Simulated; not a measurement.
# FK: levels of theory

Aim: for FK, compare levels of theory; the runs are relaxing the atoms, batch in weak fields and harmonic vibrations.

Program: an electronic-structure code. Level of theory: Hartree-Fock, Gaussian basis def2-TZVPP, and further levels as typed in the inputs. These are calculated values, not measurements.

## (1) The system as given

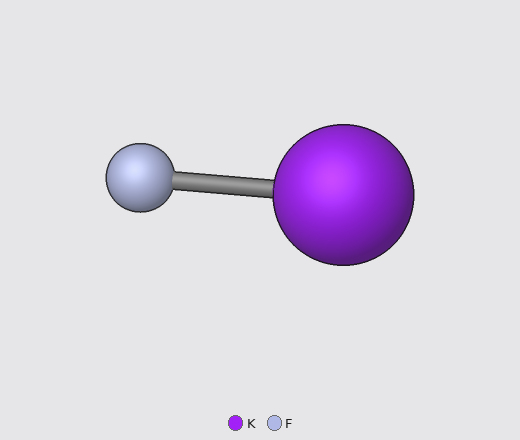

Start, viewed from a chosen angle; potassium purple, fluorine light blue.

Structure file:

```xyz
2

K     0.0000    0.0000   -1.0850
F     0.0000    0.0000    1.0850
```

## (2) Relaxing the atoms: FK

Input file input.yaml:

```yaml
relax:
  f_tol: 0.001
  max_steps: 200
crystal:
  periodic: [false, false, false]
  atoms:
    - { symbol: K, position_ang: [0.0, 0.0, -1.085] }
    - { symbol: F, position_ang: [0.0, 0.0, 1.085] }
basis:
  gaussian: { orbitals: def2-TZVPP }
hamiltonian:
  xc: hf
```

The run is started by

```sh
dft run input.yaml --threads 4 --pin off --max-ram 8192MiB --backend cpu --events-out ev --progress --plain --runs-dir out
```

Log, cut to the lines that bear on the results:

```text
Warning: RAYON_NUM_THREADS=4 ignored (pool sized by the plan → 4); use --threads N
[...]
Functional definition: HF
[...]
564 factors; integrals over basis functions are off by at most 3.6e-4 eV
[...]
mean field -19011.86566152 eV, -698.6731763555 hartree, gradient 8.7e-6 eV, S^2 0.000000; 0 other end points of the search recorded, 0 dependent functions left out
[...]
reference -19011.86566152 eV, -698.6731763555 hartree; 14, 14 occupied and 50, 50 virtual orbitals, 564 factors
relax step   1: F+E_penalty+E_count = -19011.86566152 eV  Δ(F+E_penalty+E_count) = +0.000e0 eV  max|allowed force component| = 4.866e-1 eV/Å  Δτ_max = 0.0000 Å  (27 SCF iters, accepted)
[...]
relax step   2: F+E_penalty+E_count = -19011.87783667 eV  Δ(F+E_penalty+E_count) = -1.218e-2 eV  max|allowed force component| = 3.273e-2 eV/Å  Δτ_max = 0.0241 Å  (22 SCF iters, accepted)
[...]
relax step   3: F+E_penalty+E_count = -19011.87790007 eV  Δ(F+E_penalty+E_count) = -6.341e-5 eV  max|allowed force component| = 4.063e-5 eV/Å  Δτ_max = 0.0019 Å  (17 SCF iters, accepted)
564 factors; integrals over basis functions are off by at most 3.6e-4 eV
[...]
mean field -19011.87790007 eV, -698.6736261140 hartree, gradient 4.0e-5 eV, S^2 0.000000; 1 other end points of the search recorded, 0 dependent functions left out
[...]
reference -19011.87790007 eV, -698.6736261140 hartree; 14, 14 occupied and 50, 50 virtual orbitals, 564 factors
Total energy: -19011.87790007 eV, -698.6736261140 hartree
Atom 0 at     0.000000    -0.000000    -1.111086 Å, force     0.000000    -0.000000     0.000041 eV/Å
Atom 1 at    -0.000000     0.000000     1.111086 Å, force    -0.000000    -0.000000    -0.000041 eV/Å
Dipole moment:    -0.000000    -0.000000    -1.915104 e Å
```

Run time: 0.81 s. Hardware: 4 threads of Arm Neoverse V1, shared host; peak memory 0.095 GiB.

Relaxation path:

```csv
step,E - E(step 1) (eV),largest force component (eV/Å)
1,0.0000,0.4866
2,-0.0122,0.0327
3,-0.0122,0.0000
```

Step 1 is the start.

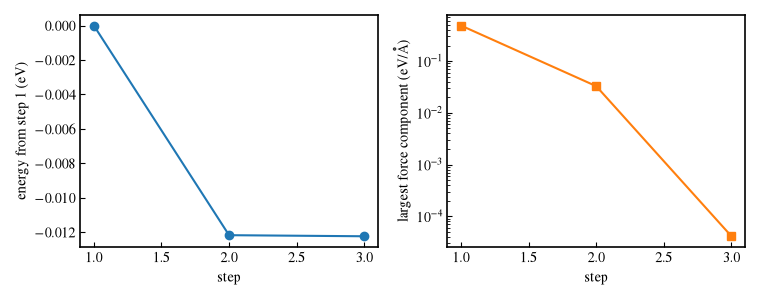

Energy and largest force along the relaxation.

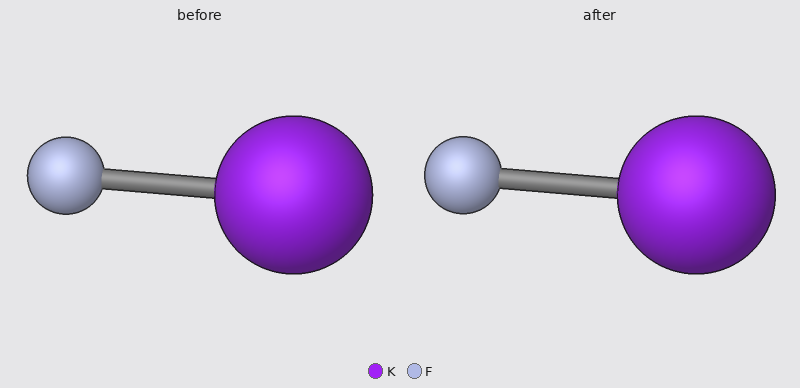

Before and after, at one scale. The change is too small to see at this scale.

Before: Bond lengths: K1–F2 2.170 Å.

After: Bond lengths: K1–F2 2.222 Å.

## (3) Batch in weak fields

It takes final geometries of earlier steps.

Input file input.yaml:

```yaml
hamiltonian:
  xc: hf
batch:
  members: [f0p.yaml, f0m.yaml, f1p.yaml, f1m.yaml, f2p.yaml, f2m.yaml]
output:
  forces: true
scf:
  lower_state_search: "off"
# f0m.yaml, one of 6 members:
crystal:
  periodic: [false, false, false]
  atoms:
    - { symbol: K, position_ang: [0.0, 0.0, -1.11108568] }
    - { symbol: F, position_ang: [0.0, 0.0, 1.11108568] }
basis:
  gaussian:
    orbitals: def2-TZVPP
    point_charges:
      - { charge: 2.500062, position_ang: [60.0, 0.0, 0.0] }
      - { charge: -2.500062, position_ang: [-60.0, 0.0, 0.0] }
```

Log, cut to the lines that bear on the results:

```text
Warning: RAYON_NUM_THREADS=4 ignored (pool sized by the plan → 4); use --threads N
[...]
[... 1 set-up line as earlier in the session ...]
[...]
Member 0: Total energy: -19011.87784188 eV, -698.6736239755 hartree
Member 0: Atom 0 at     0.000000     0.000000    -1.111086 Å, force     0.017230    -0.000000    -0.000035 eV/Å
Member 0: Atom 1 at     0.000000     0.000000     1.111086 Å, force    -0.017229     0.000000     0.000035 eV/Å
Member 0: Dipole moment:     0.002077    -0.000000    -1.915103 e Å
Member 0: Checks for a lower state left out: stability, starts, cluster_reference, orbital_swaps, neighbouring_geometries, increment
Member 1: Total energy: -19011.87784188 eV, -698.6736239755 hartree
Member 1: Atom 0 at     0.000000     0.000000    -1.111086 Å, force    -0.017230     0.000000    -0.000035 eV/Å
Member 1: Atom 1 at     0.000000     0.000000     1.111086 Å, force     0.017229    -0.000000     0.000035 eV/Å
[...]
Member 2: Checks for a lower state left out: stability, starts, cluster_reference, orbital_swaps, neighbouring_geometries, increment
Member 4: Total energy: -19011.83953583 eV, -698.6722162542 hartree
Member 4: Atom 0 at     0.000000     0.000000    -1.111086 Å, force    -0.000000     0.000000     0.022381 eV/Å
Member 4: Atom 1 at     0.000000     0.000000     1.111086 Å, force     0.000000    -0.000000    -0.022383 eV/Å
Member 4: Dipole moment:     0.000000     0.000000    -1.912465 e Å
Member 4: Checks for a lower state left out: stability, starts, cluster_reference, orbital_swaps, neighbouring_geometries, increment
Member 5: Total energy: -19011.91615915 eV, -698.6750321091 hartree
Member 5: Atom 0 at     0.000000     0.000000    -1.111086 Å, force    -0.000000     0.000000    -0.022443 eV/Å
Member 5: Atom 1 at     0.000000     0.000000     1.111086 Å, force     0.000000    -0.000000     0.022445 eV/Å
Member 5: Dipole moment:     0.000000    -0.000000    -1.917735 e Å
Member 5: Checks for a lower state left out: stability, starts, cluster_reference, orbital_swaps, neighbouring_geometries, increment
```

Wall time 0.85 s (4 threads of Arm Neoverse V1, shared host); peak memory 0.17 GiB.

## (4) Harmonic vibrations

It takes the final geometry of step 3.

Input file input.yaml:

```yaml
crystal:
  periodic: [false, false, false]
  atoms:
    - { symbol: K, position_ang: [0.0, 0.0, -1.11108568] }
    - { symbol: F, position_ang: [0.0, 0.0, 1.11108568] }
basis:
  gaussian: { orbitals: def2-TZVPP }
hamiltonian:
  xc: hf
phonons: {}
```

The run is started by

```sh
dft run input.yaml --threads 4 --pin off --max-ram 8192MiB --backend cpu --events-out ev --progress --plain --runs-dir out
```

Log, cut to the lines that bear on the results:

```text
Warning: RAYON_NUM_THREADS=4 ignored (pool sized by the plan → 4); use --threads N
[...]
[... 1 set-up line as earlier in the session ...]
[...]
561 factors; integrals over basis functions are off by at most 4.3e-4 eV
[...]
mean field -19011.87784171 eV, -698.6736239690 hartree, gradient 9.2e-6 eV, S^2 0.000000; 0 other end points of the search recorded, 0 dependent functions left out
[...]
reference -19011.87784171 eV, -698.6736239690 hartree; 14, 14 occupied and 50, 50 virtual orbitals, 561 factors
[...]
561 factors; integrals over basis functions are off by at most 4.3e-4 eV
[...]
mean field -19011.87784171 eV, -698.6736239690 hartree, gradient 4.6e-6 eV, S^2 0.000000; 0 other end points of the search recorded, 0 dependent functions left out
[...]
reference -19011.87784171 eV, -698.6736239690 hartree; 14, 14 occupied and 50, 50 virtual orbitals, 561 factors
[...]
561 factors; integrals over basis functions are off by at most 4.3e-4 eV
[...]
561 factors; integrals over basis functions are off by at most 4.3e-4 eV
mean field -19011.87781575 eV, -698.6736230153 hartree, gradient 1.9e-6 eV, S^2 0.000000; 0 other end points of the search recorded, 0 dependent functions left out
[...]
reference -19011.87781575 eV, -698.6736230153 hartree; 14, 14 occupied and 50, 50 virtual orbitals, 561 factors
[...]
561 factors; integrals over basis functions are off by at most 4.3e-4 eV
mean field -19011.87781543 eV, -698.6736230034 hartree, gradient 1.8e-6 eV, S^2 0.000000; 0 other end points of the search recorded, 0 dependent functions left out
[...]
reference -19011.87781543 eV, -698.6736230034 hartree; 14, 14 occupied and 50, 50 virtual orbitals, 561 factors
Total energy: -19011.87784171 eV, -698.6736239690 hartree
Atom 0 at     0.000000     0.000000    -1.111086 Å, force     0.000000    -0.000000    -0.000028 eV/Å
Atom 1 at     0.000000     0.000000     1.111086 Å, force    -0.000000     0.000000     0.000028 eV/Å
Dipole moment:    -0.000000     0.000000    -1.915104 e Å
Vibrations: 421.58 cm⁻¹, zero-point energy 0.026135 eV
```

Wall time 2 s (4 threads of Arm Neoverse V1, shared host); peak memory 0.093 GiB.

Harmonic frequencies from the force constants, with rigid motions projected out (i: imaginary):

```
mode  cm⁻¹  IR (km/mol)
   1   422         95.9
```

## (5) Relaxing the atoms: LDA, Gaussian basis def2-TZVPP

Input file input.yaml:

```yaml
relax:
  f_tol: 0.001
  max_steps: 200
crystal:
  periodic: [false, false, false]
  atoms:
    - { symbol: K, position_ang: [0.0, 0.0, -1.085] }
    - { symbol: F, position_ang: [0.0, 0.0, 1.085] }
basis:
  gaussian: { orbitals: def2-TZVPP }
hamiltonian:
  xc: lda
```

The run is started by

```sh
dft run input.yaml --threads 4 --pin off --max-ram 8192MiB --backend cpu --events-out ev --progress --plain --runs-dir out
```

Log, cut to the lines that bear on the results:

```text
Warning: RAYON_NUM_THREADS=4 ignored (pool sized by the plan → 4); use --threads N
[...]
Functional definition: SPW92
[...]
481 factors; their error is unknown
[...]
mean field -18979.57336304 eV, -697.4864562748 hartree, gradient 7.7e-5 eV, S^2 0.000000; 0 other end points of the search recorded, 0 dependent functions left out
[...]
reference -18979.57345661 eV, -697.4864597133 hartree; 14, 14 occupied and 50, 50 virtual orbitals, 481 factors
relax step   1: F+E_penalty+E_count = -18979.57336304 eV  Δ(F+E_penalty+E_count) = +0.000e0 eV  max|allowed force component| = 1.702e-1 eV/Å  Δτ_max = 0.0000 Å  (26 SCF iters, accepted)
[...]
relax step   2: F+E_penalty+E_count = -18979.57497503 eV  Δ(F+E_penalty+E_count) = -1.612e-3 eV  max|allowed force component| = 1.882e-2 eV/Å  Δτ_max = 0.0084 Å  (27 SCF iters, accepted)
[...]
relax step   3: F+E_penalty+E_count = -18979.57499402 eV  Δ(F+E_penalty+E_count) = -1.899e-5 eV  max|allowed force component| = 8.835e-5 eV/Å  Δτ_max = 0.0010 Å  (18 SCF iters, accepted)
481 factors; their error is unknown
[...]
mean field -18979.57499402 eV, -697.4865162124 hartree, gradient 4.8e-5 eV, S^2 0.000000; 1 other end points of the search recorded, 0 dependent functions left out
[...]
reference -18979.57508569 eV, -697.4865195811 hartree; 14, 14 occupied and 50, 50 virtual orbitals, 481 factors
Total energy: -18979.57508569 eV, -697.4865195811 hartree
Atom 0 at     0.000000     0.000000    -1.075543 Å, force     0.000000    -0.000000    -0.000088 eV/Å
Atom 1 at    -0.000000    -0.000000     1.075543 Å, force     0.000000     0.000000     0.000088 eV/Å
Dipole moment:     0.000000     0.000000    -1.674402 e Å
```

It took 0.95 s on 4 threads of Arm Neoverse V1, shared host; peak memory 0.1 GiB.

The steps of the relaxation:

```
step  energy from step 1 (eV)  largest force component (eV/Å)
   1                   0.0000                          0.1702
   2                  -0.0016                          0.0188
   3                  -0.0016                          0.0001
```

Step 1 is the start.

Before: Bond lengths: K1–F2 2.170 Å.

After: Bond lengths: K1–F2 2.151 Å.

## (6) Batch in weak fields

It takes final geometries of earlier steps.

Input file input.yaml:

```yaml
hamiltonian:
  xc: lda
batch:
  members: [f0p.yaml, f0m.yaml, f1p.yaml, f1m.yaml, f2p.yaml, f2m.yaml]
output:
  forces: true
scf:
  lower_state_search: "off"
# f0m.yaml, one of 6 members:
crystal:
  periodic: [false, false, false]
  atoms:
    - { symbol: K, position_ang: [0.0, 0.0, -1.07554289] }
    - { symbol: F, position_ang: [0.0, 0.0, 1.07554289] }
basis:
  gaussian:
    orbitals: def2-TZVPP
    point_charges:
      - { charge: 2.500062, position_ang: [60.0, 0.0, 0.0] }
      - { charge: -2.500062, position_ang: [-60.0, 0.0, 0.0] }
```

Log, cut to the lines that bear on the results:

```text
Warning: RAYON_NUM_THREADS=4 ignored (pool sized by the plan → 4); use --threads N
[...]
[... 1 set-up line as earlier in the session ...]
[...]
Member 0: Total energy: -18979.57511649 eV, -697.4865207130 hartree
Member 0: Atom 0 at     0.000000     0.000000    -1.075543 Å, force     0.015564     0.000000    -0.000103 eV/Å
Member 0: Atom 1 at     0.000000     0.000000     1.075543 Å, force    -0.015563    -0.000000     0.000103 eV/Å
Member 0: Dipole moment:     0.003081    -0.000000    -1.674396 e Å
Member 0: Checks for a lower state left out: stability, starts, cluster_reference, orbital_swaps, neighbouring_geometries, increment
Member 3: Total energy: -18979.57511649 eV, -697.4865207130 hartree
Member 3: Atom 0 at     0.000000     0.000000    -1.075543 Å, force     0.000000    -0.015564    -0.000103 eV/Å
Member 3: Atom 1 at     0.000000     0.000000     1.075543 Å, force    -0.000000     0.015563     0.000103 eV/Å
[...]
Member 1: Checks for a lower state left out: stability, starts, cluster_reference, orbital_swaps, neighbouring_geometries, increment
Member 4: Total energy: -18979.54164185 eV, -697.4852905426 hartree
Member 4: Atom 0 at     0.000000     0.000000    -1.075543 Å, force     0.000000     0.000000     0.021094 eV/Å
Member 4: Atom 1 at     0.000000     0.000000     1.075543 Å, force    -0.000000    -0.000000    -0.021094 eV/Å
Member 4: Dipole moment:    -0.000000    -0.000000    -1.669315 e Å
Member 4: Checks for a lower state left out: stability, starts, cluster_reference, orbital_swaps, neighbouring_geometries, increment
Member 5: Total energy: -18979.60863049 eV, -697.4877523296 hartree
Member 5: Atom 0 at     0.000000     0.000000    -1.075543 Å, force     0.000000     0.000000    -0.021293 eV/Å
Member 5: Atom 1 at     0.000000     0.000000     1.075543 Å, force    -0.000000    -0.000000     0.021294 eV/Å
Member 5: Dipole moment:    -0.000000    -0.000000    -1.679405 e Å
Member 5: Checks for a lower state left out: stability, starts, cluster_reference, orbital_swaps, neighbouring_geometries, increment
```

Wall time 1.1 s (4 threads of Arm Neoverse V1, shared host); peak memory 0.18 GiB.

## (7) Harmonic vibrations

It takes the final geometry of step 6.

Input file input.yaml:

```yaml
crystal:
  periodic: [false, false, false]
  atoms:
    - { symbol: K, position_ang: [0.0, 0.0, -1.07554289] }
    - { symbol: F, position_ang: [0.0, 0.0, 1.07554289] }
basis:
  gaussian: { orbitals: def2-TZVPP }
hamiltonian:
  xc: lda
phonons: {}
```

The run is started by

```sh
dft run input.yaml --threads 4 --pin off --max-ram 8192MiB --backend cpu --events-out ev --progress --plain --runs-dir out
```

Log, cut to the lines that bear on the results:

```text
Warning: RAYON_NUM_THREADS=4 ignored (pool sized by the plan → 4); use --threads N
[...]
[... 1 set-up line as earlier in the session ...]
[...]
481 factors; their error is unknown
[...]
mean field -18979.57499402 eV, -697.4865162124 hartree, gradient 7.4e-7 eV, S^2 0.000000; 0 other end points of the search recorded, 0 dependent functions left out
[...]
reference -18979.57508569 eV, -697.4865195811 hartree; 14, 14 occupied and 50, 50 virtual orbitals, 481 factors
[...]
481 factors; their error is unknown
mean field -18979.57499402 eV, -697.4865162124 hartree, gradient 4.1e-7 eV, S^2 0.000000; 0 other end points of the search recorded, 0 dependent functions left out
[...]
reference -18979.57508569 eV, -697.4865195811 hartree; 14, 14 occupied and 50, 50 virtual orbitals, 481 factors
[...]
481 factors; their error is unknown
[...]
reference -18979.57508569 eV, -697.4865195811 hartree; 14, 14 occupied and 50, 50 virtual orbitals, 481 factors
[...]
481 factors; their error is unknown
mean field -18979.57496504 eV, -697.4865151474 hartree, gradient 3.7e-7 eV, S^2 0.000000; 0 other end points of the search recorded, 0 dependent functions left out
[...]
reference -18979.57505697 eV, -697.4865185255 hartree; 14, 14 occupied and 50, 50 virtual orbitals, 481 factors
[...]
481 factors; their error is unknown
[...]
mean field -18979.57496440 eV, -697.4865151239 hartree, gradient 7.0e-7 eV, S^2 0.000000; 0 other end points of the search recorded, 0 dependent functions left out
[...]
reference -18979.57505581 eV, -697.4865184831 hartree; 14, 14 occupied and 50, 50 virtual orbitals, 481 factors
Total energy: -18979.57508569 eV, -697.4865195811 hartree
Atom 0 at     0.000000     0.000000    -1.075543 Å, force     0.000000    -0.000000    -0.000086 eV/Å
Atom 1 at     0.000000     0.000000     1.075543 Å, force     0.000000     0.000000     0.000086 eV/Å
Dipole moment:    -0.000000     0.000000    -1.674402 e Å
Vibrations: 446.56 cm⁻¹, zero-point energy 0.027683 eV
```

It took 2.2 s on 4 threads of Arm Neoverse V1, shared host; peak memory 0.11 GiB.

Harmonic frequencies from the force constants, with rigid motions projected out (i: imaginary):

```
mode  cm⁻¹  IR (km/mol)
   1   447         85.7
```

## (8) Relaxing the atoms: PBE, Gaussian basis def2-TZVPP

Input file input.yaml:

```yaml
relax:
  f_tol: 0.001
  max_steps: 200
crystal:
  periodic: [false, false, false]
  atoms:
    - { symbol: K, position_ang: [0.0, 0.0, -1.085] }
    - { symbol: F, position_ang: [0.0, 0.0, 1.085] }
basis:
  gaussian: { orbitals: def2-TZVPP }
hamiltonian:
  xc: pbe
```

The run is started by

```sh
dft run input.yaml --threads 4 --pin off --max-ram 8192MiB --backend cpu --events-out ev --progress --plain --runs-dir out
```

Log, cut to the lines that bear on the results:

```text
Warning: RAYON_NUM_THREADS=4 ignored (pool sized by the plan → 4); use --threads N
[...]
Functional definition: PBE
[...]
481 factors; their error is unknown
[...]
mean field -19035.61038036 eV, -699.5457786781 hartree, gradient 7.9e-6 eV, S^2 0.000000; 0 other end points of the search recorded, 0 dependent functions left out
[...]
reference -19035.61047539 eV, -699.5457821705 hartree; 14, 14 occupied and 50, 50 virtual orbitals, 481 factors
relax step   1: F+E_penalty+E_count = -19035.61038036 eV  Δ(F+E_penalty+E_count) = +0.000e0 eV  max|allowed force component| = 2.512e-1 eV/Å  Δτ_max = 0.0000 Å  (27 SCF iters, accepted)
[...]
relax step   2: F+E_penalty+E_count = -19035.61389071 eV  Δ(F+E_penalty+E_count) = -3.510e-3 eV  max|allowed force component| = 3.433e-2 eV/Å  Δτ_max = 0.0125 Å  (27 SCF iters, accepted)
[...]
relax step   3: F+E_penalty+E_count = -19035.61396250 eV  Δ(F+E_penalty+E_count) = -7.179e-5 eV  max|allowed force component| = 1.770e-4 eV/Å  Δτ_max = 0.0021 Å  (21 SCF iters, accepted)
481 factors; their error is unknown
mean field -19035.61396250 eV, -699.5459103194 hartree, gradient 7.5e-6 eV, S^2 0.000000; 1 other end points of the search recorded, 0 dependent functions left out
[...]
reference -19035.61406020 eV, -699.5459139097 hartree; 14, 14 occupied and 50, 50 virtual orbitals, 481 factors
Total energy: -19035.61406020 eV, -699.5459139097 hartree
Atom 0 at     0.000000    -0.000000    -1.099545 Å, force     0.000000     0.000000    -0.000177 eV/Å
Atom 1 at    -0.000000     0.000000     1.099545 Å, force    -0.000000    -0.000000     0.000177 eV/Å
Dipole moment:    -0.000000    -0.000000    -1.715720 e Å
```

Wall time 1.4 s (4 threads of Arm Neoverse V1, shared host); peak memory 0.1 GiB.

Relaxation path:

```
step  E - E(step 1) (eV)  largest force component (eV/Å)
   1              0.0000                          0.2511
   2             -0.0035                          0.0343
   3             -0.0036                          0.0002
```

Step 1 is the start.

Before: Bond lengths: K1–F2 2.170 Å.

After: Bond lengths: K1–F2 2.199 Å.

## (9) Batch in weak fields

It takes final geometries of earlier steps.

Input file input.yaml:

```yaml
hamiltonian:
  xc: pbe
batch:
  members: [f0p.yaml, f0m.yaml, f1p.yaml, f1m.yaml, f2p.yaml, f2m.yaml]
output:
  forces: true
scf:
  lower_state_search: "off"
# f0m.yaml, one of 6 members:
crystal:
  periodic: [false, false, false]
  atoms:
    - { symbol: K, position_ang: [0.0, 0.0, -1.09954506] }
    - { symbol: F, position_ang: [0.0, 0.0, 1.09954506] }
basis:
  gaussian:
    orbitals: def2-TZVPP
    point_charges:
      - { charge: 2.500062, position_ang: [60.0, 0.0, 0.0] }
      - { charge: -2.500062, position_ang: [-60.0, 0.0, 0.0] }
```

Log, cut to the lines that bear on the results:

```text
Warning: RAYON_NUM_THREADS=4 ignored (pool sized by the plan → 4); use --threads N
[...]
[... 1 set-up line as earlier in the session ...]
[...]
Member 1: Total energy: -19035.61409328 eV, -699.5459151256 hartree
Member 1: Atom 0 at     0.000000     0.000000    -1.099545 Å, force    -0.015599     0.000000    -0.000196 eV/Å
Member 1: Atom 1 at     0.000000     0.000000     1.099545 Å, force     0.015599    -0.000000     0.000196 eV/Å
Member 1: Dipole moment:    -0.003310     0.000000    -1.715713 e Å
Member 1: Checks for a lower state left out: stability, starts, cluster_reference, orbital_swaps, neighbouring_geometries, increment
Member 2: Total energy: -19035.61409328 eV, -699.5459151256 hartree
Member 2: Atom 0 at     0.000000     0.000000    -1.099545 Å, force    -0.000000     0.015599    -0.000196 eV/Å
Member 2: Atom 1 at     0.000000     0.000000     1.099545 Å, force     0.000000    -0.015599     0.000196 eV/Å
[...]
Member 0: Checks for a lower state left out: stability, starts, cluster_reference, orbital_swaps, neighbouring_geometries, increment
Member 5: Total energy: -19035.64843626 eV, -699.5471772067 hartree
Member 5: Atom 0 at     0.000000     0.000000    -1.099545 Å, force     0.000000     0.000000    -0.020496 eV/Å
Member 5: Atom 1 at     0.000000     0.000000     1.099545 Å, force    -0.000000    -0.000000     0.020496 eV/Å
Member 5: Dipole moment:    -0.000000    -0.000000    -1.721133 e Å
Member 5: Checks for a lower state left out: stability, starts, cluster_reference, orbital_swaps, neighbouring_geometries, increment
Member 4: Total energy: -19035.57979354 eV, -699.5446546332 hartree
Member 4: Atom 0 at     0.000000     0.000000    -1.099545 Å, force     0.000000     0.000000     0.020093 eV/Å
Member 4: Atom 1 at     0.000000     0.000000     1.099545 Å, force    -0.000000    -0.000000    -0.020093 eV/Å
Member 4: Dipole moment:    -0.000000    -0.000000    -1.710197 e Å
Member 4: Checks for a lower state left out: stability, starts, cluster_reference, orbital_swaps, neighbouring_geometries, increment
```

Run time: 1.5 s. Hardware: 4 threads of Arm Neoverse V1, shared host; peak memory 0.18 GiB.

[end of part 1 of 2]
